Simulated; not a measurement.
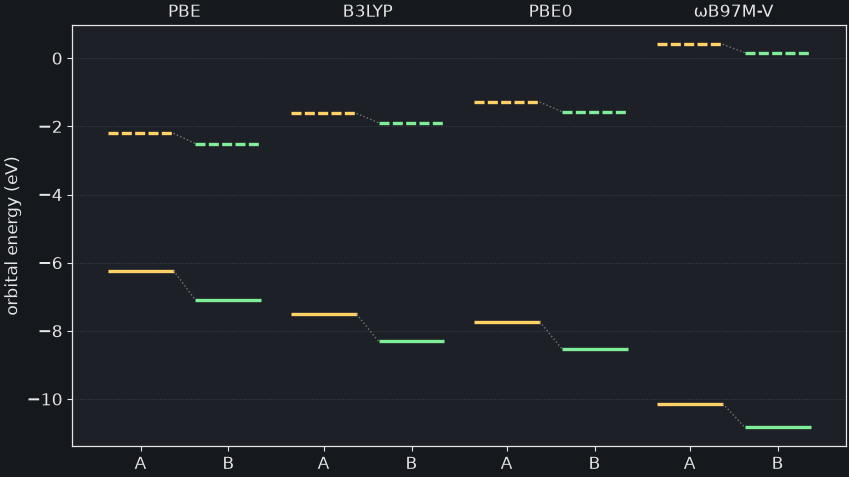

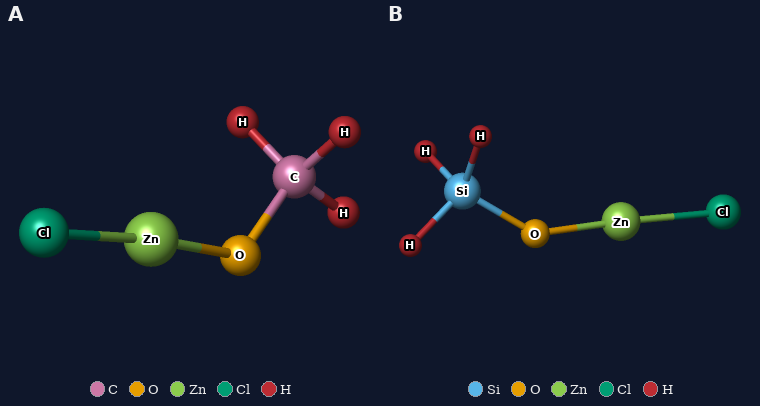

One change: A, CH₃ClOZn (SMILES C[O][Zn][Cl]), becomes B, ZnSiH₃OCl (SMILES [SiH3][O][Zn][Cl]). CH₃ on O is replaced by SiH₃. HOMO (solid) and LUMO (dashed) computed in def2-TZVPP at PBE0-D4/def2-TZVP geometries, both minima by their frequencies, gas phase. Empty levels above zero depend strongly on the basis.

What does the change do to HOMO and LUMO?

Answer. PBE: the HOMO falls by 0.87 eV, the LUMO falls by 0.30 eV, and the separation goes from 4.02 to 4.60 eV. B3LYP: the HOMO falls by 0.80 eV, the LUMO falls by 0.27 eV, and the separation goes from 5.89 to 6.42 eV. PBE0: the HOMO falls by 0.79 eV, the LUMO falls by 0.28 eV, and the separation goes from 6.44 to 6.95 eV. ωB97M-V: the HOMO falls by 0.70 eV, the LUMO falls by 0.25 eV, and the separation goes from 10.54 to 10.99 eV.

Do the functionals agree on the effect?

Answer. They agree on the direction for both levels; the HOMO shift lies between −0.87 and −0.70 eV and the LUMO shift between −0.30 and −0.25 eV, while the separations themselves differ by up to 6.5 eV between functionals.

Note: one conformer of each flexible molecule.
